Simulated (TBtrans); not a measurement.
# Eigenchannels: Os chain with two N atoms in line

The transmission of an Os chain with two N atoms in line is taken apart here into eigenchannels, independent ways through the junction (PBE in SIESTA and TBtrans, DZP basis). They are numbered by size at each energy, so that one number can stand for different waves at different energies. Spin–orbit coupling is left out. Both spins are treated alike.

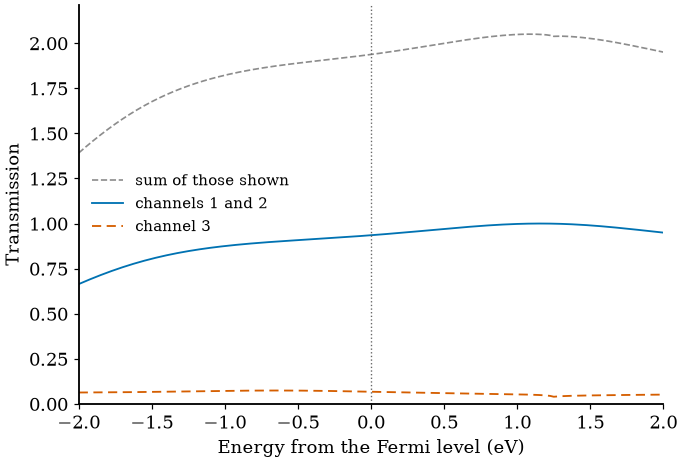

At the Fermi level channel 1, channel 2 and channel 3 pass 0.94, 0.94 and 0.07 of an electron wave for each spin. The leads are straight, evenly spaced chains, which a free chain of such atoms needn't be.

Unless a measurement is named, the values are calculated.

Measured cost: 4.4 s on 4 MPI ranks of Arm Neoverse N1, shared host (TBtrans, transmission, PBE, Os6N, 14 atoms, k-mesh 1×1×2, basis DZP, transverse mesh 1×1). The earlier runs whose files it reads are not counted.
